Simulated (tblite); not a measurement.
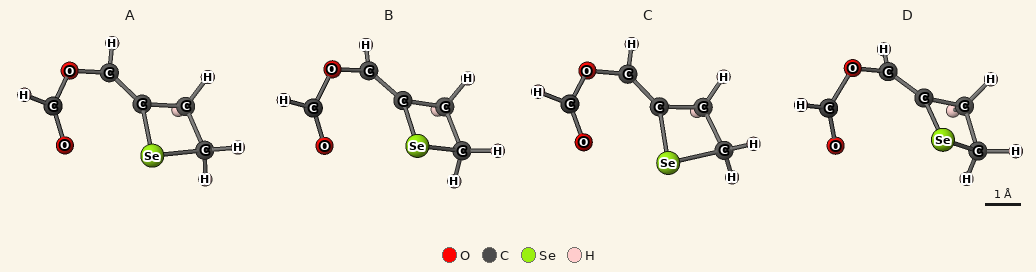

4 geometries from one relaxation of C5H6O2Se, in shuffled order. Style: ball-and-stick. Shown at a tilt.

Theory: GFN2-xTB geometry optimisation, gas phase in tblite. 

Order the frames from highest to lowest energy.

Answer. D, B, A, C. They are steps 0, 19, 32, 69, at +15.3 kcal/mol, +3.44 kcal/mol, +1.17 kcal/mol relative to the last. The largest move after the best rigid fit is that of the Se atom, 1.03 Å. By element the largest moves are Se 1.03 Å, O 0.84 Å, H 0.74 Å, C 0.36 Å. Among the contacts that change: O–Se 3.246 → 2.634 Å, C–O 1.405 → 1.311 Å, C–Se 1.936 → 1.992 Å, C–H 1.125 → 1.087 Å. Bond angles that change, for instance: O–C–H 116.4° → 108.3°, O–C–C 123.5° → 130.2°, C–O–C 117.3° → 123.8°. Among other motions, torsion angles change about C–O by about 50°, C–C by about 25°, C–C by about 20°. Over 69 geometry steps the energy falls by 15.3 kcal/mol. Cost: 1 s on 1 thread of Intel(R) Xeon(R) Processor @ 2.70GHz, on a shared host.
